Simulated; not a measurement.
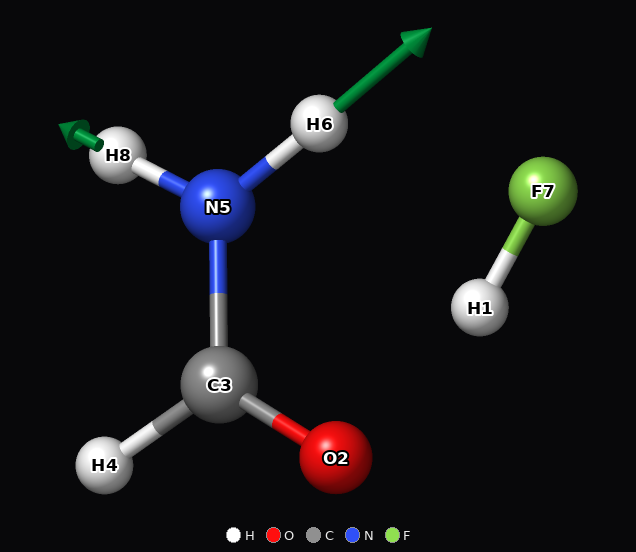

The arrows show one normal mode. Harmonic vibrations computed with RKS PBE0-D4/def2-TZVP at a stationary point of the same level.

Describe the motion.

Answer. Mostly N–H stretching.

Estimate its harmonic wavenumber.

Answer. 3545 cm⁻¹; it is mode 17 of 18 counted from the lowest.

Run time: the PBE0-D4/def2-TZVP vibrational analysis behind this (8 atoms in its input) took 38 s on 2 threads of Intel Xeon 6975P-C. The host was shared with other jobs. The program was a development build.
